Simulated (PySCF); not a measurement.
C₆H₁₄OSi (SMILES COC[C@H]1CC[SiH2]C1)

```yaml
atoms:
  - { symbol: C, position_ang: [3.4396, -0.2581, 0.6088] }
  - { symbol: O, position_ang: [2.0929, -0.6295, 0.5059] }
  - { symbol: C, position_ang: [1.3469, 0.2165, -0.3407] }
  - { symbol: C, position_ang: [-0.1063, -0.2487, -0.3542] }
  - { symbol: C, position_ang: [-0.7728, -0.0805, 1.0116] }
  - { symbol: C, position_ang: [-2.2464, -0.4664, 0.8706] }
  - { symbol: Si, position_ang: [-2.7514, 0.2248, -0.8314] }
  - { symbol: C, position_ang: [-0.9486, 0.5155, -1.3799] }
  - { symbol: H, position_ang: [3.9400, -0.2932, -0.3679] }
  - { symbol: H, position_ang: [3.9099, -0.9712, 1.2830] }
  - { symbol: H, position_ang: [3.5453, 0.7557, 1.0174] }
  - { symbol: H, position_ang: [1.4078, 1.2579, 0.0182] }
  - { symbol: H, position_ang: [1.7640, 0.1880, -1.3616] }
  - { symbol: H, position_ang: [-0.1070, -1.3139, -0.6062] }
  - { symbol: H, position_ang: [-0.2616, -0.6851, 1.7613] }
  - { symbol: H, position_ang: [-0.6957, 0.9673, 1.3130] }
  - { symbol: H, position_ang: [-2.3422, -1.5527, 0.8873] }
  - { symbol: H, position_ang: [-2.8289, -0.0862, 1.7077] }
  - { symbol: H, position_ang: [-3.5193, 1.4711, -0.7534] }
  - { symbol: H, position_ang: [-3.4559, -0.7526, -1.6658] }
  - { symbol: H, position_ang: [-0.7251, 0.1845, -2.3923] }
  - { symbol: H, position_ang: [-0.6955, 1.5759, -1.3333] }
```

Geometry: GFN2-xTB.

The calculation used PBE0/pcSseg-1, SCF density, gas phase, non-relativistic (PySCF).

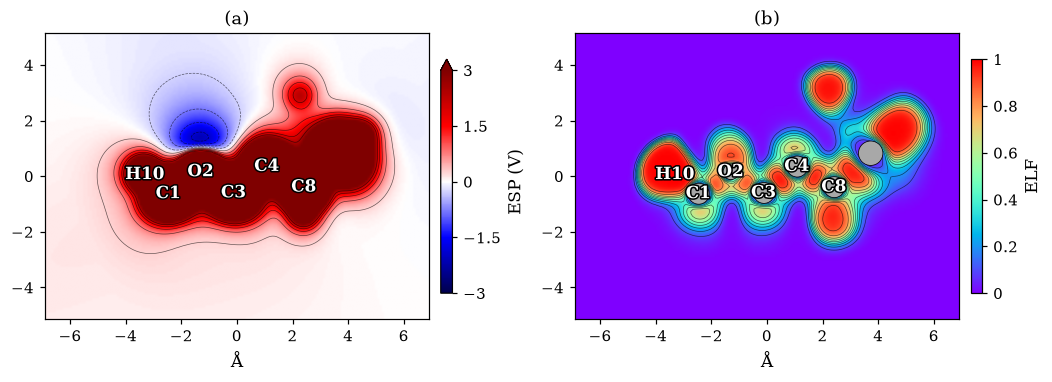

Figure 1. (a) molecular electrostatic potential; (b) ELF on the plane of atoms O2, C1 and H10. Grey discs cover the atomic cores in the ELF map.

Question: What do the fields say about this system?

Answer:
- Atoms in the plane: C, O and H.
- C–O (1.40 Å): the ELF peaks at about 0.90 between the atoms, as expected for a shared but strongly polarised pair.
- C–C (1.53 Å): the ELF peaks at about 0.95 between the atoms, as expected for a covalent bond.
- C–H (1.09 Å): the ELF climbs to about 1 towards the hydrogen, as it does in any bond to H (an ordinary covalent bond to hydrogen).
- The ELF also peaks beside O2, away from the bonds: lone-pair regions.
- In this plane, outside the dense part of the molecule, the potential is most negative (−2.1 V) near O2.

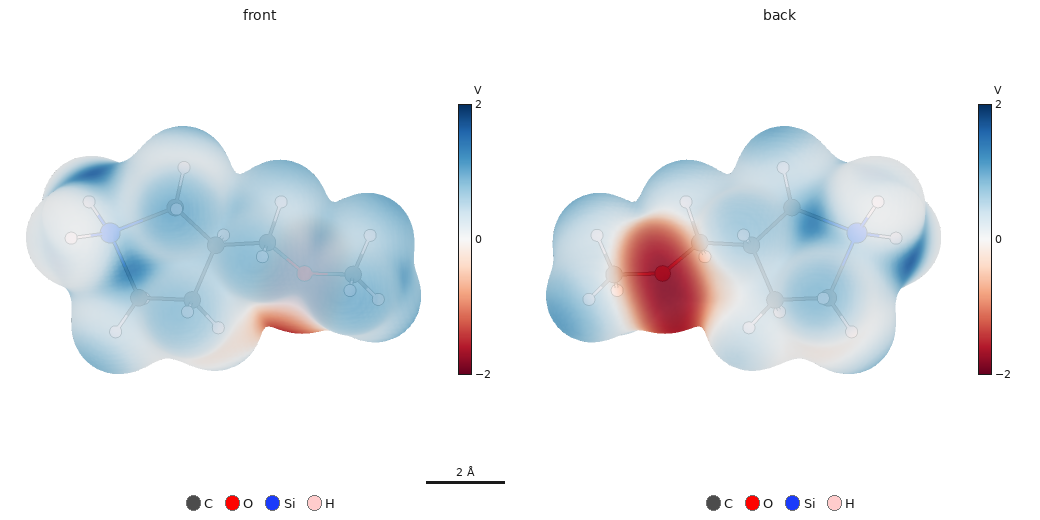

Figure 2. The electrostatic potential painted on the density surface at 0.004 e/bohr³, seen from the front and from behind; red is negative and blue positive.

Question: Which sites attract a positive test charge, and which a negative one?

Answer: A positive charge is drawn to the negative regions and a negative charge to the positive ones. The most negative region (about −1.7 V) lies over O2, the most positive (about +1.5 V) over Si7. O2 is a likely acceptor of a hydrogen bond.

Timing: the PBE0/pcSseg-1 NMR shielding run behind this (22 atoms in its input) needed 98 s of wall time on one thread of Arm Neoverse N1, with a peak memory of 0.96 GiB. The host was shared with other jobs, which can slow a run.
